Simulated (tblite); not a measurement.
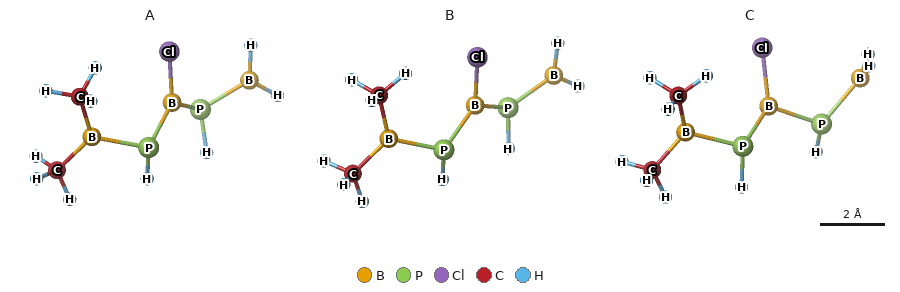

3 geometries from one relaxation of C$_{2}$H$_{10}$B$_{3}$ClP$_{2}$, in shuffled order. The picture is a ball-and-stick view, seen at a tilt.

Method: GFN2-xTB geometry optimisation, gas phase in tblite. 

**Put them in the order of the run, from the start to the converged end.**

C, B, A. They are steps 0, 41, 164, at +142.0 kJ/mol, +6.35 kJ/mol relative to the last. The atom that moves furthest after the best rigid fit is an H atom (1.02 Å). Largest moves by element: H 1.02 Å, Cl 0.94 Å, P 0.87 Å, B 0.55 Å, C 0.31 Å. Some distances before and after: B–Cl 1.869 → 1.728 Å, B–P 1.920 → 1.809 Å, B–P 1.946 → 1.859 Å, H–P 1.462 → 1.383 Å. Bond angles that change, for instance: B–C–H 104.2° → 113.6°, P–B–P 115.1° → 122.9°, B–P–H 113.0° → 106.1°. After 164 geometry steps the energy has fallen by 142.0 kJ/mol. The run took 1.4 s on 1 thread of Intel(R) Xeon(R) 6975P-C, with other jobs on the host.
